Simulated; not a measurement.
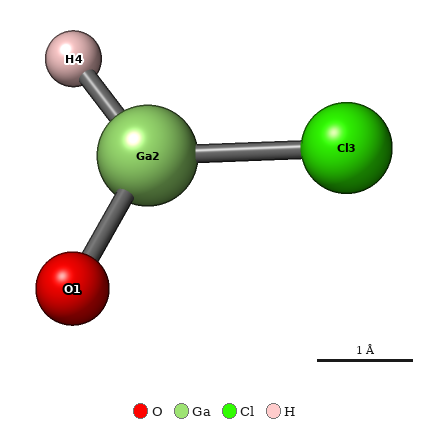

The input geometry (ball-and-stick view, seen at a tilt; atoms are numbered from 1 in the order of the input). Sticks mark near contacts. Bond lengths as drawn: Cl–Ga 2.13 Å, Ga–H 1.54 Å and Ga–O 1.80 Å.

**Geometry relaxation of GaHClO (charge +1)**

GaHClO, charge +1, computed with PBE0/def2-SVP, RKS.

The geometry comes from this level: PBE0-D4/def2-TZVP. Figures and captions count atoms from 1; the log counts them from 0 in places.

## Input
```yaml
basis:
  gaussian:
    orbitals: def2-SVP
crystal:
  periodic: [false, false, false]
  atoms:
    - {symbol: O, position_ang: [-1.739800, -0.117700, -0.212200]}
    - {symbol: Ga, position_ang: [0.030900, 0.144300, -0.061200]}
    - {symbol: Cl, position_ang: [1.050700, -1.557300, 0.708800]}
    - {symbol: H, position_ang: [0.713700, 1.470500, -0.455700]}
total_charge: 1
hamiltonian:
  xc: pbe0
relax: {}
```

Run on 1 thread of Arm Neoverse V1, 24 GiB of memory available, shared host.

Command:
```bash
dft run run.yaml --threads 1 --pin off --max-ram 3480MiB --events-out events.jsonl --progress --plain --runs-dir runs
```

## The program's output
```
The last accepted step is kept in runs//last_step.txt (removed where the run ends without a failure and the disk answers)
Functional definition: PBE0
  name "PBE0"
  parameter a = 0.25
  parameter kappa = 0.804
  parameter beta = 0.06672455060314922
  exchange = (1 - a)*pbe_x(kappa = kappa, mu = beta*pi^2/3) + a*exact_x
  correlation = pbe_c(beta = beta)
698 factors; integrals over basis functions are off by at most 3.1e-4 eV
mean field evaluation 1: about -66894.9212 eV, gradient 1.0e2 eV
mean field evaluation 2: about -66642.1018 eV, gradient 2.2e2 eV
mean field evaluation 4: about -66893.6594 eV, gradient 1.1e2 eV
mean field evaluation 8: about -66925.0709 eV, gradient 4.3e0 eV
mean field evaluation 16: about -66925.1255 eV, gradient 8.0e-2 eV
mean field evaluation 32: about -66925.1292 eV, gradient 1.4e-5 eV
mean field evaluation 64: about -66924.2603 eV, gradient 1.7e1 eV
mean field evaluation 96: about -66925.1394 eV, gradient 1.2e0 eV
mean field evaluation 128: about -66924.0249 eV, gradient 1.9e1 eV
mean field -66925.16774474 eV, -2459.4545511111 hartree, gradient 2.4e-6 eV, S^2 0.000000; 16 other end points of the search recorded, 0 dependent functions left out
the calculation of the forces begins
reference -66925.16776933 eV, -2459.4545520150 hartree; 28, 28 occupied and 41, 41 virtual orbitals, 698 factors
relax step   1: F+E_penalty+E_count = -66925.16774474 eV  Δ(F+E_penalty+E_count) = +0.000e0 eV  max|allowed force component| = 4.414e-1 eV/Å  Δτ_max = 0.0000 Å  (565 SCF iters, accepted)
these checks for a lower state are left out or cut short: starts, cluster_reference, orbital_swaps, neighbouring_geometries, increment
698 factors; integrals over basis functions are off by at most 3.0e-4 eV
mean field -66925.42935829 eV, -2459.4641652319 hartree, gradient 2.1e-5 eV, S^2 0.000000; 1 other end points of the search recorded, 0 dependent functions left out
the calculation of the forces begins
reference -66925.42938257 eV, -2459.4641661242 hartree; 28, 28 occupied and 41, 41 virtual orbitals, 698 factors
relax step   2: F+E_penalty+E_count = -66925.42935829 eV  Δ(F+E_penalty+E_count) = -2.616e-1 eV  max|allowed force component| = 1.336e0 eV/Å  Δτ_max = 0.1562 Å  (58 SCF iters, accepted)
these checks for a lower state are left out or cut short: starts, cluster_reference, orbital_swaps, neighbouring_geometries, increment
700 factors; integrals over basis functions are off by at most 2.5e-4 eV
mean field evaluation 160: about -66926.0005 eV, gradient 4.7e-3 eV
mean field -66926.00050687 eV, -2459.4851545550 hartree, gradient 1.3e-5 eV, S^2 0.000000; 0 other end points of the search recorded, 0 dependent functions left out
the calculation of the forces begins
reference -66926.00053077 eV, -2459.4851554334 hartree; 28, 28 occupied and 41, 41 virtual orbitals, 700 factors
relax step   3: F+E_penalty+E_count = -66926.00050687 eV  Δ(F+E_penalty+E_count) = -5.711e-1 eV  max|allowed force component| = 1.381e0 eV/Å  Δτ_max = 0.1953 Å  (47 SCF iters, accepted)
these checks for a lower state are left out or cut short: starts, cluster_reference, orbital_swaps, neighbouring_geometries, increment
700 factors; integrals over basis functions are off by at most 2.5e-4 eV
mean field -66926.79920335 eV, -2459.5145061091 hartree, gradient 4.1e-5 eV, S^2 0.000000; 0 other end points of the search recorded, 0 dependent functions left out
the calculation of the forces begins
reference -66926.79922672 eV, -2459.5145069680 hartree; 28, 28 occupied and 41, 41 virtual orbitals, 700 factors
relax step   4: F+E_penalty+E_count = -66926.79920335 eV  Δ(F+E_penalty+E_count) = -7.987e-1 eV  max|allowed force component| = 2.244e0 eV/Å  Δτ_max = 0.1950 Å  (36 SCF iters, accepted)
these checks for a lower state are left out or cut short: starts, cluster_reference, orbital_swaps, neighbouring_geometries, increment
700 factors; integrals over basis functions are off by at most 2.5e-4 eV
mean field -66927.69969103 eV, -2459.5475984210 hartree, gradient 1.5e-5 eV, S^2 0.000000; 0 other end points of the search recorded, 0 dependent functions left out
the calculation of the forces begins
reference -66927.69971483 eV, -2459.5475992957 hartree; 28, 28 occupied and 41, 41 virtual orbitals, 700 factors
relax step   5: F+E_penalty+E_count = -66927.69969103 eV  Δ(F+E_penalty+E_count) = -9.005e-1 eV  max|allowed force component| = 2.493e0 eV/Å  Δτ_max = 0.1966 Å  (34 SCF iters, accepted)
these checks for a lower state are left out or cut short: starts, cluster_reference, orbital_swaps, neighbouring_geometries, increment
700 factors; integrals over basis functions are off by at most 6.5e-4 eV
mean field -66928.15204522 eV, -2459.5642221311 hartree, gradient 2.0e-5 eV, S^2 0.000000; 0 other end points of the search recorded, 0 dependent functions left out
the calculation of the forces begins
reference -66928.15206977 eV, -2459.5642230332 hartree; 28, 28 occupied and 41, 41 virtual orbitals, 700 factors
relax step   6: F+E_penalty+E_count = -66928.15204522 eV  Δ(F+E_penalty+E_count) = -4.524e-1 eV  max|allowed force component| = 1.470e0 eV/Å  Δτ_max = 0.1960 Å  (35 SCF iters, accepted)
these checks for a lower state are left out or cut short: starts, cluster_reference, orbital_swaps, neighbouring_geometries, increment
700 factors; integrals over basis functions are off by at most 4.9e-4 eV
mean field evaluation 192: about -66928.2543 eV, gradient 6.6e-6 eV
mean field -66928.25433899 eV, -2459.5679813576 hartree, gradient 6.3e-6 eV, S^2 0.000000; 0 other end points of the search recorded, 0 dependent functions left out
the calculation of the forces begins
reference -66928.25436353 eV, -2459.5679822595 hartree; 28, 28 occupied and 41, 41 virtual orbitals, 700 factors
relax step   7: F+E_penalty+E_count = -66928.25433899 eV  Δ(F+E_penalty+E_count) = -1.023e-1 eV  max|allowed force component| = 1.060e0 eV/Å  Δτ_max = 0.1809 Å  (37 SCF iters, accepted)
these checks for a lower state are left out or cut short: starts, cluster_reference, orbital_swaps, neighbouring_geometries, increment
700 factors; integrals over basis functions are off by at most 5.7e-4 eV
mean field -66928.29059665 eV, -2459.5693138023 hartree, gradient 1.1e-5 eV, S^2 0.000000; 0 other end points of the search recorded, 0 dependent functions left out
the calculation of the forces begins
reference -66928.29062122 eV, -2459.5693147052 hartree; 28, 28 occupied and 41, 41 virtual orbitals, 700 factors
relax step   8: F+E_penalty+E_count = -66928.29059665 eV  Δ(F+E_penalty+E_count) = -3.626e-2 eV  max|allowed force component| = 5.202e-1 eV/Å  Δτ_max = 0.0540 Å  (33 SCF iters, accepted)
these checks for a lower state are left out or cut short: starts, cluster_reference, orbital_swaps, neighbouring_geometries, increment
700 factors; integrals over basis functions are off by at most 5.7e-4 eV
mean field -66928.29691492 eV, -2459.5695459942 hartree, gradient 2.6e-5 eV, S^2 0.000000; 0 other end points of the search recorded, 0 dependent functions left out
the calculation of the forces begins
reference -66928.29693949 eV, -2459.5695468970 hartree; 28, 28 occupied and 41, 41 virtual orbitals, 700 factors
relax step   9: F+E_penalty+E_count = -66928.29691492 eV  Δ(F+E_penalty+E_count) = -6.318e-3 eV  max|allowed force component| = 4.311e-2 eV/Å  Δτ_max = 0.0219 Å  (30 SCF iters, accepted)
these checks for a lower state are left out or cut short: starts, cluster_reference, orbital_swaps, neighbouring_geometries, increment
700 factors; integrals over basis functions are off by at most 5.8e-4 eV
mean field -66928.29779248 eV, -2459.5695782441 hartree, gradient 2.2e-5 eV, S^2 0.000000; 0 other end points of the search recorded, 0 dependent functions left out
the calculation of the forces begins
reference -66928.29781705 eV, -2459.5695791468 hartree; 28, 28 occupied and 41, 41 virtual orbitals, 700 factors
relax step  10: F+E_penalty+E_count = -66928.29779248 eV  Δ(F+E_penalty+E_count) = -8.776e-4 eV  max|allowed force component| = 1.287e-2 eV/Å  Δτ_max = 0.0201 Å  (32 SCF iters, accepted)
these checks for a lower state are left out or cut short: starts, cluster_reference, orbital_swaps, neighbouring_geometries, increment
700 factors; integrals over basis functions are off by at most 5.8e-4 eV
mean field -66928.29784881 eV, -2459.5695803140 hartree, gradient 1.5e-5 eV, S^2 0.000000; 0 other end points of the search recorded, 0 dependent functions left out
the calculation of the forces begins
reference -66928.29787338 eV, -2459.5695812172 hartree; 28, 28 occupied and 41, 41 virtual orbitals, 700 factors
relax step  11: F+E_penalty+E_count = -66928.29784881 eV  Δ(F+E_penalty+E_count) = -5.632e-5 eV  max|allowed force component| = 3.497e-3 eV/Å  Δτ_max = 0.0059 Å  (26 SCF iters, accepted)
700 factors; integrals over basis functions are off by at most 5.8e-4 eV
mean field evaluation 224: about -66793.7005 eV, gradient 1.9e2 eV
```

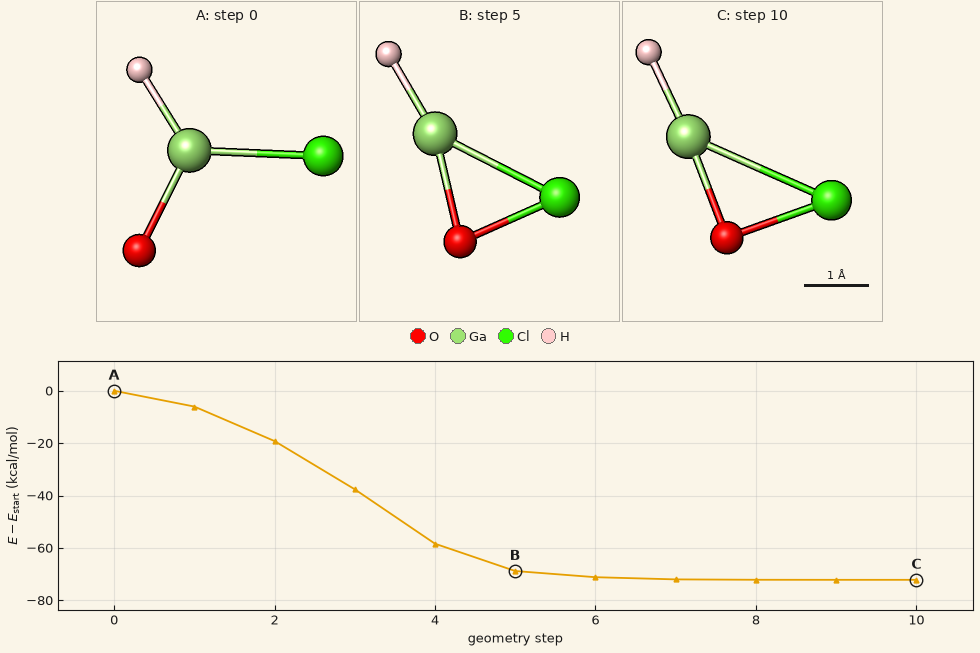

Frames of the relaxation (ball-and-stick view, seen at a tilt) above the curves, on which the letters mark them (the first geometry is step 0 here and step 1 in the log).

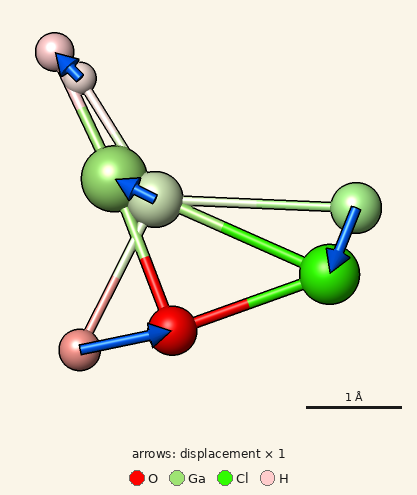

Start (faint) and end (solid) with the displacements as blue arrows, at true length (ball-and-stick view, seen at a tilt). The two geometries are laid on each other by the best rigid fit. The energy falls by 72.2 kcal/mol in 10 geometry steps. The largest force component goes from 0.44 to 0.0035 eV/Å. The largest move after the best rigid fit is that of O1, 1.00 Å. Largest moves by element: O 1.00 Å, Cl 0.76 Å, Ga 0.49 Å, H 0.40 Å. Among the contacts that change: O1–Cl3 3.272 → 1.758 Å, Ga2–Cl3 2.128 → 2.516 Å, O1–Ga2 1.796 → 1.763 Å, Ga2–H4 1.543 → 1.520 Å. New bonds form: O1–Cl3 (3.27 → 1.76 Å). Among the angles that change: O1–Ga2–Cl3 112.7° → 44.3°, O1–Ga2–H4 122.7° → 175.8°, Cl3–Ga2–H4 124.6° → 139.9°. (Atoms are counted from 1 in the order of the input.)

```
mean field -66928.29784881 eV, -2459.5695803140 hartree, gradient 1.5e-5 eV, S^2 0.000000; 1 other end points of the search recorded, 0 dependent functions left out
the calculation of the forces begins
reference -66928.29787338 eV, -2459.5695812172 hartree; 28, 28 occupied and 41, 41 virtual orbitals, 700 factors
Total energy: -66928.29787338 eV, -2459.5695812172 hartree
Atom 0 at    -1.079420    -0.740359     0.109904 Å, force    -0.000399    -0.000798     0.000237 eV/Å
Atom 1 at     0.011692     0.600995    -0.232717 Å, force    -0.001058    -0.001365     0.000359 eV/Å
Atom 2 at     0.259231    -1.736479     0.664441 Å, force    -0.000346    -0.001334     0.000444 eV/Å
Atom 3 at     0.863997     1.815642    -0.561927 Å, force     0.001802     0.003497    -0.001040 eV/Å
Dipole moment:     0.391357     0.771894    -0.230196 e Å
```

## Trajectory as extended XYZ (Å, eV, eV/Å), 11 frames, from step=1 to step=11
```
4
Properties=species:S:1:pos:R:3:forces:R:3 step=1 energy=-66925.16774
O    -1.7398   -0.1177   -0.2122    0.1412  -0.2907   0.1272
Ga    0.0309    0.1443   -0.0612   -0.0039   0.2632  -0.0982
Cl    1.0507   -1.5573    0.7088   -0.2025  -0.4139   0.1246
H     0.7137    1.4705   -0.4557    0.0653   0.4414  -0.1536
4
Properties=species:S:1:pos:R:3:forces:R:3 step=2 energy=-66925.42936
O    -1.6595   -0.2394   -0.1560    0.2508  -0.7898   0.3265
Ga    0.0870    0.2119   -0.0785    0.5249   1.3365  -0.4202
Cl    0.9099   -1.6172    0.7113   -0.6753  -0.2610   0.0021
H     0.7181    1.5844   -0.4970   -0.1004  -0.2857   0.0916
4
Properties=species:S:1:pos:R:3:forces:R:3 step=3 energy=-66926.00051
O    -1.5645   -0.3948   -0.0854    1.2299  -1.1519   0.5969
Ga    0.1242    0.3055   -0.1079    0.1317   1.3454  -0.4783
Cl    0.7458   -1.6210    0.6898   -1.3806  -0.0043  -0.1912
H     0.7501    1.6501   -0.5168    0.0190  -0.1892   0.0726
4
Properties=species:S:1:pos:R:3:forces:R:3 step=4 energy=-66926.79920
O    -1.4464   -0.5342   -0.0174    2.2436  -1.1485   0.7373
Ga    0.1438    0.3836   -0.1340   -0.5064   0.8374  -0.3799
Cl    0.5819   -1.6086    0.6623   -1.9141   0.1874  -0.3365
H     0.7763    1.6990   -0.5312    0.1770   0.1237  -0.0208
4
Properties=species:S:1:pos:R:3:forces:R:3 step=5 energy=-66927.69969
O    -1.3107   -0.6604    0.0481    2.4934  -0.7249   0.6158
Ga    0.1470    0.4490   -0.1577   -0.8746   0.4632  -0.2932
Cl    0.4184   -1.6017    0.6370   -1.8058   0.1228  -0.2975
H     0.8007    1.7530   -0.5477    0.1870   0.1389  -0.0251
4
Properties=species:S:1:pos:R:3:forces:R:3 step=6 energy=-66928.15204
O    -1.1462   -0.7510    0.1045   -0.5367   0.7645  -0.3570
Ga    0.1154    0.5051   -0.1828   -0.6280   0.4726  -0.2622
Cl    0.2682   -1.5933    0.6129    0.9439  -1.4704   0.6745
H     0.8181    1.7790   -0.5548    0.2208   0.2333  -0.0552
4
Properties=species:S:1:pos:R:3:forces:R:3 step=7 energy=-66928.25434
O    -1.1083   -0.7228    0.0994    1.0604  -0.2079   0.2249
Ga    0.0539    0.5928   -0.2238   -0.5320  -0.6332   0.1593
Cl    0.2699   -1.7628    0.6757   -0.7108   0.6967  -0.3564
H     0.8399    1.8326   -0.5716    0.1824   0.1444  -0.0278
4
Properties=species:S:1:pos:R:3:forces:R:3 step=8 energy=-66928.29060
O    -1.0929   -0.7328    0.1052   -0.2344  -0.2657   0.0654
Ga    0.0355    0.5706   -0.2181    0.2273   0.5202  -0.1604
Cl    0.2621   -1.7130    0.6562    0.0417  -0.1271   0.0527
H     0.8508    1.8151   -0.5636   -0.0346  -0.1275   0.0423
4
Properties=species:S:1:pos:R:3:forces:R:3 step=9 energy=-66928.29691
O    -1.0878   -0.7387    0.1081    0.0309  -0.0019   0.0050
Ga    0.0267    0.5890   -0.2262   -0.0431   0.0414  -0.0213
Cl    0.2598   -1.7283    0.6615   -0.0013  -0.0159   0.0057
H     0.8569    1.8178   -0.5637    0.0136  -0.0236   0.0106
4
Properties=species:S:1:pos:R:3:forces:R:3 step=10 energy=-66928.29779
O    -1.0828   -0.7409    0.1096    0.0119  -0.0076   0.0045
Ga    0.0107    0.5994   -0.2323    0.0043   0.0060  -0.0016
Cl    0.2622   -1.7315    0.6630   -0.0129  -0.0005  -0.0016
H     0.8654    1.8128   -0.5607   -0.0033   0.0022  -0.0013
4
Properties=species:S:1:pos:R:3:forces:R:3 step=11 energy=-66928.29785
O    -1.0794   -0.7404    0.1099   -0.0004  -0.0008   0.0002
Ga    0.0117    0.6010   -0.2327   -0.0011  -0.0014   0.0004
Cl    0.2592   -1.7365    0.6644   -0.0003  -0.0013   0.0004
H     0.8640    1.8156   -0.5619    0.0018   0.0035  -0.0010
```

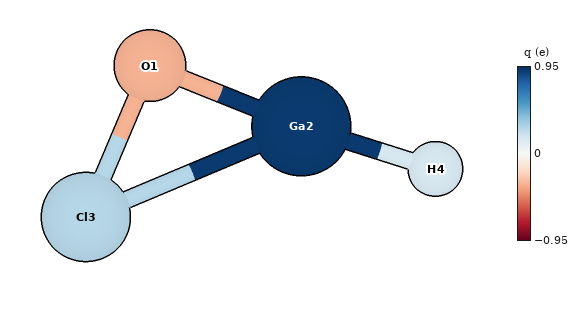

Mulliken charges, as the colour of each atom (ball-and-stick view, seen on its broad side; atoms are numbered from 1 in the order of the input). By element: O −0.33, Ga +0.91, Cl +0.27 and H +0.15 e.

## Key numbers

- outcome: converged
- total energy: −2459.569581 hartree
- basis functions: 69
- largest force: 0.004 eV/Å
- SCF solution under orbital rotations: stable
- wall time: 43 s
- peak memory: 0.14 GiB
